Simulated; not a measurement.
```xyz
8

C    -0.8124    0.6986    0.7269
C    -0.0919   -0.3140   -0.1135
C     1.1428   -0.4620   -0.5419
F    -1.0933   -1.2804   -0.4583
H    -1.6441    1.1670    0.1801
H    -0.1217    1.4841    1.0398
H    -1.2512    0.2449    1.6279
H     1.7286    0.3916   -0.1566
```

Geometry: PBE0-D4/def2-TZVPD; the highest occupied orbital lies above zero, a sign that basis and functional describe the outermost electron poorly.

Computed with an electronic-structure code, RKS PBE0-D4/def2-TZVPPD.

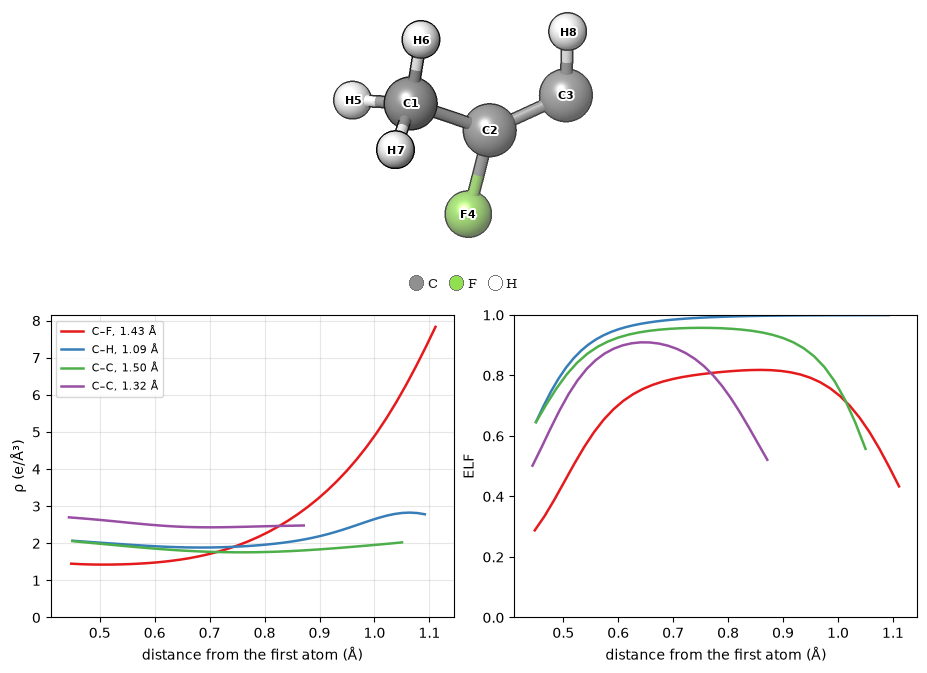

C$_{3}$H$_{4}$F (charge −1). Electron density and electron localisation function along straight lines between neighbouring atoms. The curves leave out the atomic cores. The structure is drawn too.

> What can be read from the curves?

C–F (1.43 Å): ρ is about 1.8 e/Å³ halfway, with its minimum of 1.4 e/Å³ about 0.5 Å from C; the ELF peaks at about 0.80 between the atoms; a polar covalent bond.
C–H (1.09 Å): ρ is about 2 e/Å³ halfway; the ELF climbs to about 1 towards the hydrogen, as it does in any bond to H; an ordinary covalent bond to hydrogen.
C–C (1.50 Å): ρ is about 1.8 e/Å³ halfway; the ELF peaks at about 0.95 between the atoms, as expected for a covalent bond.
C–C (1.32 Å): the density is about 2.4 e/Å³ at the midpoint; the ELF peaks at about 0.90 between the atoms: a short, multiple covalent bond.

Time and hardware: the PBE0-D4/def2-TZVPPD run behind this (8 atoms in its input) took 3 s on 2 threads of Arm Neoverse V2. Command: `dft run in.yaml --threads 2 --pin off --events-out ev --progress --plain --max-ram 4352MiB`. The host was shared with other jobs. The program was a development build.
